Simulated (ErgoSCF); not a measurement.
# One shape, several levels: [C3H3]+ (SMILES c1c[cH+]1)

Aim: a comparison of 6 runs (HF/STO-3G, HF/3-21G, HF/def2-SVP, UB3LYP5/pcseg-0, B3LYP/6-31G*, PBE0/def2-SVP) of [C3H3]+. 

The calculation is run with ErgoSCF 3.8.

1 further run of the same task is left out (set aside as unsound or not needed).

**1. The structure to begin with**

[C3H3]+: 6 atoms, total charge +1, spin state singlet. As SMILES, `c1c[cH+]1`. Geometry: relaxed at GFN2-xTB.

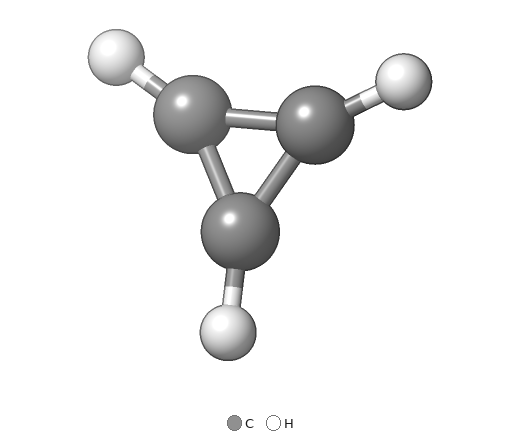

Viewed from a chosen angle; carbon grey, hydrogen white.

**2. The energy at HF/STO-3G (run 1)**

ergo.in

```
set_nthreads("env")
molecule_inline
C  -1.37177109 -0.16977300 -0.59184332
C  1.15250617 0.39769286 -0.87959192
C  0.21839565 -0.22826002 1.46890301
H  -3.22287121 -0.39491497 -1.39042269
H  2.71281524 0.93507428 -2.05931015
H  0.51092525 -0.53983806 3.45224617
EOF
basis = "STO-3G"
charge = 1
spin_polarization = 0
scf.use_diagonalization = 1
scf.max_number_of_iterations = 120
scf.output_mulliken_pop = 1
tmpdir = "."
run "HF"
```

The basis set STO-3G is read from a file made from the Basis Set Exchange's data (not shown).

Command:

```
$ ergo ergo.in
```

The log of the run:

```text
[...]
INSC SCF_general constructor, number of basis functions: 18
[...]
INSC Energy   1 =        -84.58570605050
[...]
INDE E_LUMO =         -0.04768631961
[...]
INSC Energy  10 =       -113.61906406979  ( diff     -0.000000000000682 )
[...]
RESC CONVERGED after  10 iterations.
RESC FINAL ENERGY:       -113.61906406979
[...]
INSC SCF: dipole_moment_x [atomic units] =       0.00023325
INSC SCF: dipole_moment_y [atomic units] =      -0.00008350
INSC SCF: dipole_moment_z [atomic units] =       0.00049780
[...]
```

Wall time 0.78 s (1 thread of Arm Neoverse V2, shared host); peak memory 0.26 GiB.

**3. A single-point energy at HF/3-21G (run 2)**

run.inp

```
# C3H3, HF
set_nthreads(1)
charge = 1
scf.use_diagonalization = 1
scf.max_number_of_iterations = 120
basis = "3-21G"
tmpdir = "."
scf.output_mulliken_pop = 1
molecule_inline
C     -1.37177109    -0.16977300    -0.59184332
C      1.15250617     0.39769286    -0.87959192
C      0.21839565    -0.22826002     1.46890301
H     -3.22287121    -0.39491497    -1.39042269
H      2.71281524     0.93507428    -2.05931015
H      0.51092525    -0.53983806     3.45224617
EOF
run "HF"
```

The basis set 3-21G is read from a file made from the Basis Set Exchange's data (not shown).

Command:

```
$ ergo run.inp
```

The log of the run:

```text
[...]
INSC SCF_general constructor, number of basis functions: 33
[...]
INSC Energy   1 =        -62.61125349355
[...]
INDE E_LUMO =         -0.12527632583
[...]
INSC Energy  10 =       -114.32858490762  ( diff     -0.000000000004405 )
[...]
RESC CONVERGED after  10 iterations.
RESC FINAL ENERGY:       -114.32858490762
[...]
INSC SCF: dipole_moment_x [atomic units] =       0.00018249
INSC SCF: dipole_moment_y [atomic units] =       0.00003674
INSC SCF: dipole_moment_z [atomic units] =       0.00046344
[...]
```

Wall time 0.87 s (1 thread of Arm Neoverse V2, shared host); peak memory 0.26 GiB.

Runs 3 to 5 aren't shown in full; the table further down has their settings and results.

**4. The energy at PBE0/def2-SVP (run 6)**

ergo.in

```
set_nthreads(1)
molecule_inline Angstrom
C     -0.725910    -0.089840    -0.313190
C      0.609880     0.210450    -0.465460
C      0.115570    -0.120790     0.777310
H     -1.705470    -0.208980    -0.735780
H      1.435560     0.494820    -1.089740
H      0.270370    -0.285670     1.826850
EOF
scf.use_diagonalization = 1
scf.output_mulliken_pop = 1
basis = "def2-SVP"
charge = 1
tmpdir = "."
XC.radint = 1e-11
scf.max_number_of_iterations = 120
XC.angint = 41
XC.sparse_mode = 0
run "PBE0"
```

The basis set def2-SVP is read from a file made from the Basis Set Exchange's data (not shown).

Command:

```
$ ergo < ergo.in
```

The log of the run:

```text
[...]
INDF Weighted mixed functional:
[...]
INSC Energy   1 =        -40.25224273595
[...]
INDE E_LUMO =         -0.29453777187
[...]
INSC Energy  12 =       -115.50188210909  ( diff     -0.000000000002103 )
[...]
RESC CONVERGED after  12 iterations.
RESC FINAL ENERGY:       -115.50188210909
[...]
INSC SCF: dipole_moment_x [atomic units] =       0.00017142
INSC SCF: dipole_moment_y [atomic units] =      -0.00003600
INSC SCF: dipole_moment_z [atomic units] =       0.00039185
[...]
```

It took 7.8 s on 1 thread of Arm Neoverse V2, shared host; peak memory 0.26 GiB.

**5. The series**

| run | level | Cartesian functions | iteration cap | energy (Eh) | wall time |
| --- | --- | --- | --- | --- | --- |
| 1 | HF/STO-3G | no | 120 | -113.619064 | 0.78 s |
| 2 | HF/3-21G | no | 120 | -114.328585 | 0.87 s |
| 3 | HF/def2-SVP | no | 120 | -114.915556 | 5.4 s |
| 4 | UB3LYP5/pcseg-0 (Cartesian functions) | yes | 150 | -115.337462 | 2.6 s |
| 5 | B3LYP/6-31G* (spherical functions) | no | 120 | -115.731049 | 6 s |
| 6 | PBE0/def2-SVP | no | 120 | -115.501882 | 7.8 s |

**6. Results**

| quantity | value |
| --- | --- |
| run 6: total energy | -115.50188 Eh |

In words: Totals of different functionals can't be ranked against each other. In run 1 the basis is minimal, so the values are rough. All runs together took 24 s, the longest 7.8 s.
